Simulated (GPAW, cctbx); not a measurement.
# Spherical atoms fitted to a bonded crystal: RbCdF₃

RbCdF₃ (space group Pm3̄m, No. 221), a = 4.461 Å. X-ray intensities were simulated from a density by PBE in GPAW (a 550 eV cutoff and 4 × 4 × 4 k-points), with known thermal motion and noise (60,000 counts for the strongest reflection, and 1.5 % on top), and then refined in cctbx with spherical atoms, as is usual. The goodness of fit tells how far the misfit exceeds the noise, for three ranges of the data; d is the spacing of the reflecting planes.

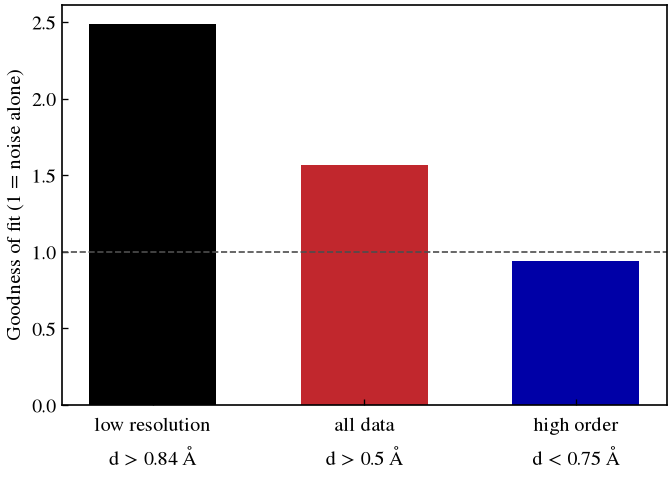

With the low-resolution data alone the goodness of fit is 2.5, with the high-order data 0.9. The shared and shifted outer electrons show at low angles; at high angles the cores do nearly all of the scattering, and they stay spherical. In all three fits the displacement parameters stay within 5 % or three standard uncertainties of the true ones.

| data | unique reflections | goodness of fit | R1 (%) |
| --- | --- | --- | --- |
| low resolution | 30 | 2.49 | 0.48 |
| all data | 104 | 1.56 | 0.35 |
| high order | 65 | 0.94 | 0.23 |

Whether RbCdF₃ takes this structure at room conditions isn't tested here.

Wall times of the underlying runs (RbCdF3), on shared hosts:

| program | run | level | atoms | k-mesh | cutoff | hardware | runs | wall time |
| --- | --- | --- | --- | --- | --- | --- | --- | --- |
| GPAW | SCF and density | PBE | 5 | 4×4×4 | 550 eV | 4 MPI ranks of AMD EPYC 7B13 (Zen 3) | 1 | 9.7 s |
| cctbx | simulated reflections | – | – | – | – | 1 thread of AMD EPYC 7B13 (Zen 3) | 1 | 0.56 s |
| cctbx | refinement | – | – | – | – | 1 thread of AMD EPYC 7B13 (Zen 3) | 3 | 0.43 to 0.63 s each |

Each time is that of one step. Some steps read the files of earlier runs, which need not all be listed here.
